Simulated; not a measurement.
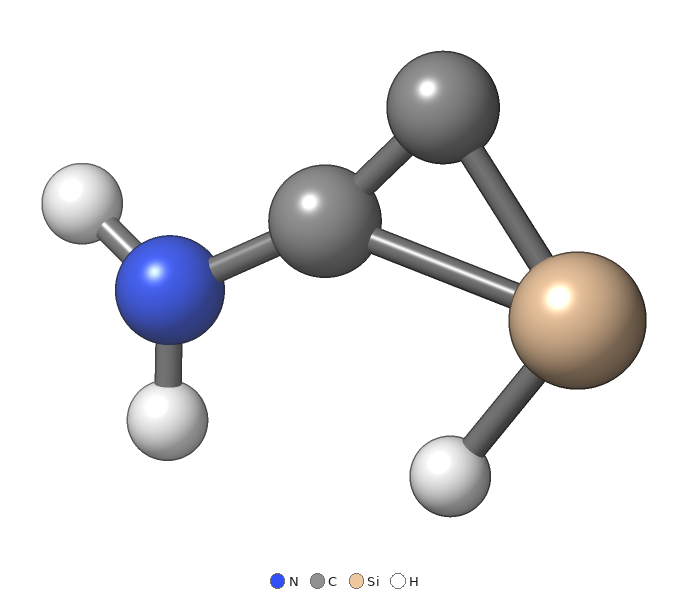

The computed structure is the end point of a PBE0-D4/def2-TZVP optimisation. No frequency run is at hand to confirm it as a minimum. Level of theory: RKS PBE0-D4/def2-TZVPP.

Estimate the LUMO energy (Kohn–Sham orbital).

−1.92 eV.

Estimate the HOMO energy (Kohn–Sham orbital).

−6.19 eV.

Give the dispersion correction at this level.

−12.1 kJ/mol.

Timing: the PBE0-D4/def2-TZVPP run behind this (7 atoms in its input) took 2.4 s of wall time on 2 threads of Arm Neoverse V2. The host was shared with other jobs. The program was a development build.
